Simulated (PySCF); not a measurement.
```xyz
17
charge 0, multiplicity 1
In    0.0282    0.0131   -2.7899
As   -0.0110   -0.0061    0.0029
C     0.7110    1.5749    0.8713
C    -1.7422   -0.1687    0.8714
C     0.9937   -1.4212    0.8766
H     0.6602    1.4837    1.9660
H     0.1371    2.4538    0.5462
H     1.7564    1.7083    0.5600
H    -2.3793    0.6718    0.5624
H    -2.2188   -1.1042    0.5469
H    -1.6351   -0.1682    1.9659
H     0.5998   -2.3943    0.5519
H     2.0465   -1.3527    0.5694
H     0.9211   -1.3388    1.9707
H     1.7639   -0.0118   -2.9612
H    -0.8057    1.5287   -3.0096
H    -0.8544   -1.4690   -3.0407
```

Work out the structure from the coordinates.

Formula C₃H₁₂AsIn. Coordination: 1 In tetrahedral; 1 As tetrahedral; 3 C tetrahedral.

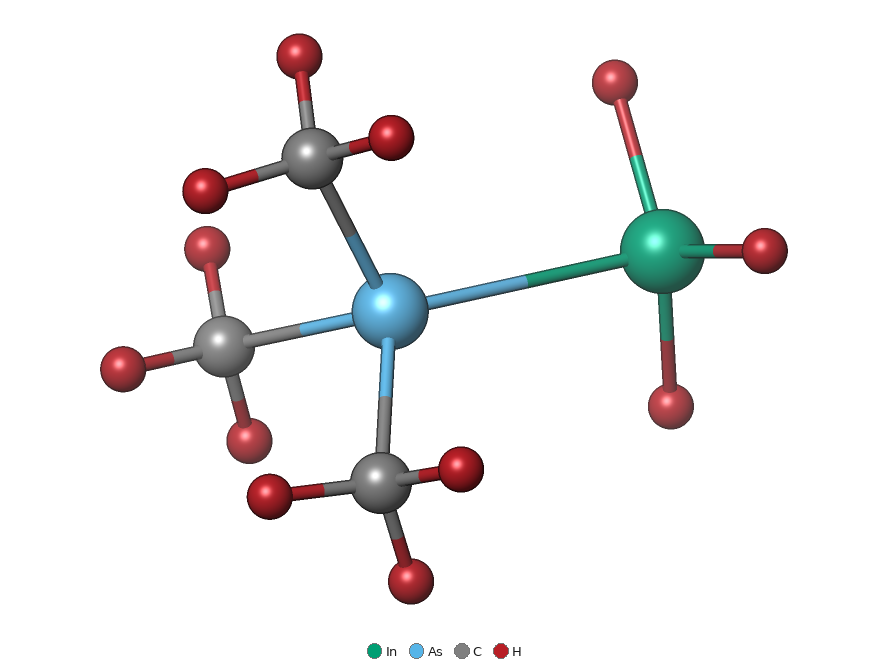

Source: calculation with PySCF.

Cost: the TDDFT CAM-B3LYP/def2-SVPD run behind this (17 atoms in its input) needed 71 s on one thread of Arm Neoverse V1, with a peak memory of 1.2 GiB. The host was shared with other jobs.
